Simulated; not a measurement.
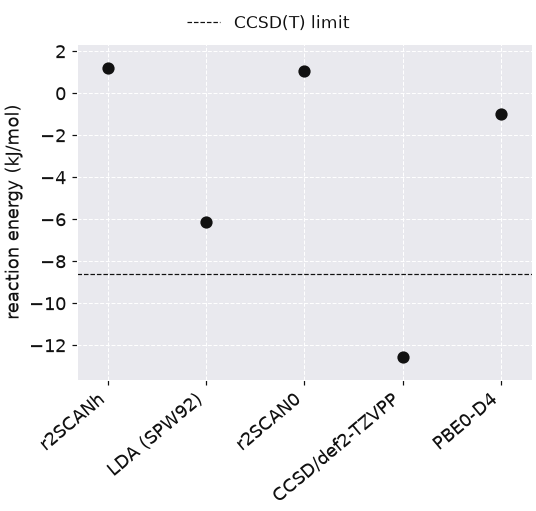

Electronic reaction energy of TiClF₃ ([F][Ti]([F])([F])[Cl]) + C₂H₆O (CCO) → C₂H₅F₃OTi (CC[O][Ti]([F])([F])[F]) + HCl (Cl) (SMILES in brackets) at several levels (functionals in def2-TZVPP unless a basis is named), isolated molecules at PBE0-D4 triple-zeta geometries, minima by their frequencies, no zero-point or thermal terms. The line is frozen-core CCSD(T) at the basis limit (MP2 extrapolated from triple and quadruple zeta, plus CCSD(T) less MP2 in a smaller set). No dispersion term is added to r2SCANh and r2SCAN0. The distance of CCSD/def2-TZVPP to the limit includes basis error.

### Which level comes closest to the line (CCSD(T) limit), and which misses most?

Closest LDA (SPW92) (−6.1 kJ/mol), against −8.6 kJ/mol; farthest r2SCANh (1.2 kJ/mol).

### Give the values.

| level | kJ/mol | less CCSD(T) limit |
| --- | --- | --- |
| r2SCANh | 1.2 | 9.8 |
| LDA (SPW92) | −6.1 | 2.5 |
| r2SCAN0 | 1.1 | 9.7 |
| CCSD/def2-TZVPP | −12.5 | −4.0 |
| PBE0-D4 | −1.0 | 7.6 |
| CCSD(T) limit | −8.6 | 0.0 |

Known limits of this run: no scalar relativity up to krypton; outer-core shells are correlated without core-valence functions, which makes the correlated values less sure; one conformer of each flexible molecule.
